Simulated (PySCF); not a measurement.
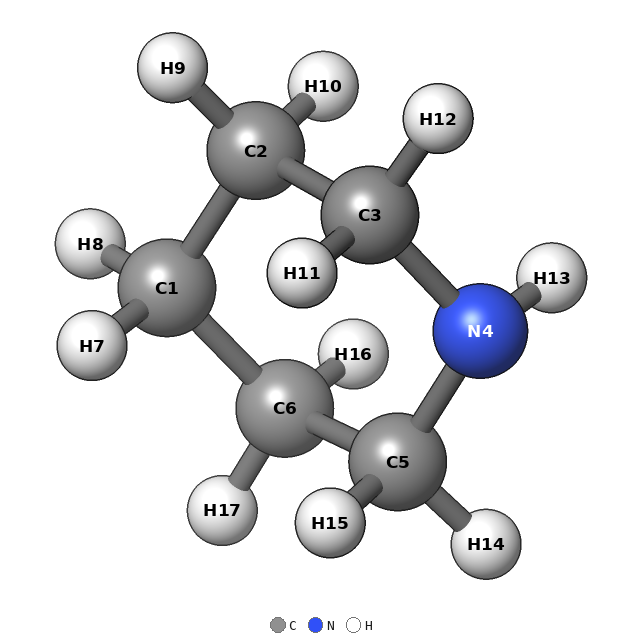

Computed geometry: GFN2-xTB optimisation. No frequency run is at hand to confirm it as a minimum. Level of theory: B3LYP/pcJ-1 indirect spin-spin coupling, non-relativistic, gas phase (PySCF 2.14.0). Isotopes: 13C, 1H, 15N.

Give the spin–spin coupling constants of these pairs, with the number of bonds between them: C3/N4, N4/C5, N4/H13, N4/H11, N4/H14, N4/H12, N4/H15, N4/H10, N4/H9, N4/H16, N4/H17.

```json
{"pair": "C3, N4", "bonds apart": "1", "J (Hz)": "−3.6"}
{"pair": "N4, C5", "bonds apart": "1", "J (Hz)": "−3.6"}
{"pair": "N4, H13", "bonds apart": "1", "J (Hz)": "−67.4"}
{"pair": "N4, H11", "bonds apart": "2", "J (Hz)": "−2.8"}
{"pair": "N4, H14", "bonds apart": "2", "J (Hz)": "−2.5"}
{"pair": "N4, H12", "bonds apart": "2", "J (Hz)": "−2.5"}
{"pair": "N4, H15", "bonds apart": "2", "J (Hz)": "−2.8"}
{"pair": "N4, H10", "bonds apart": "3", "J (Hz)": "−0.5"}
{"pair": "N4, H9", "bonds apart": "3", "J (Hz)": "−1.4"}
{"pair": "N4, H16", "bonds apart": "3", "J (Hz)": "−0.5"}
{"pair": "N4, H17", "bonds apart": "3", "J (Hz)": "−1.4"}
```

Timing: the B3LYP/pcJ-1 indirect spin-spin coupling run behind this (17 atoms in its input) took 48 s of wall time on one thread (processor not recorded).
